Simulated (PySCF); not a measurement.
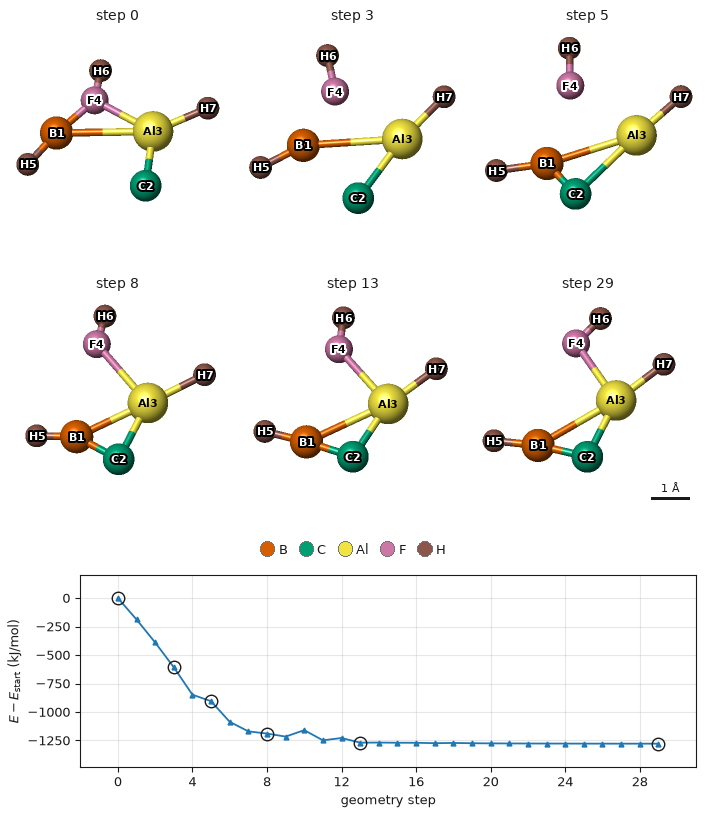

Frames of a relaxation of CH$_{3}$AlBF, marked on the history of the run. Style: ball-and-stick. Shown at a tilt.



These are results of RKS PBE-D4/def2-SVP, density fitting (PySCF), not measurements. 

What happens along the run?

The energy falls by 1277.9 kJ/mol in 29 geometry steps. The atom that moves furthest after the best rigid fit is B1 (1.43 Å). Largest moves by element: B 1.43 Å, H 0.96 Å, F 0.81 Å, C 0.76 Å, Al 0.19 Å. Among the contacts that change: B1–F4 1.357 → 3.213 Å, B1–C2 3.024 → 1.391 Å, Al3–F4 1.920 → 2.170 Å, B1–Al3 2.591 → 2.393 Å. New bonds form, among them: B1–C2 (3.02 → 1.39 Å). Bonds break, among them: B1–F4 (1.36 → 3.21 Å). Among the angles between lasting bonds that change: F4–Al3–H7 123.6° → 83.4°, C2–Al3–H7 117.8° → 152.0°, Al3–F4–H6 115.5° → 106.0°. Cost: 3.5 min on 2 threads of Arm Neoverse V1, on a shared host. From step 0 to 3: C2 moves most (0.68 Å), energy −607.7 kJ/mol. From step 3 to 5: B1 moves most (0.64 Å), energy −297.8 kJ/mol. From step 5 to 8: Al3 moves most (0.50 Å), energy −283.8 kJ/mol. From step 8 to 13: H7 moves most (0.25 Å), energy −79.8 kJ/mol. From step 13 to 29: H6 moves most (0.55 Å), energy −8.81 kJ/mol.

```
step  E − E(0), kJ/mol
   0              0.00
   1           -187.96
   2           -389.72
   3           -607.67
   4           -847.94
   5           -905.47
   6          -1086.12
   7          -1169.95
   8          -1189.24
   9          -1215.80
  10          -1159.23
  11          -1248.58
  12          -1228.18
  13          -1269.08
  14          -1268.26
  15          -1269.86
  16          -1270.08
  17          -1273.47
  18          -1271.55
  19          -1274.03
  20          -1275.25
  21          -1275.94
  22          -1276.44
  23          -1276.84
  24          -1277.10
  25          -1277.45
  26          -1277.66
  27          -1277.82
  28          -1277.87
  29          -1277.89
```
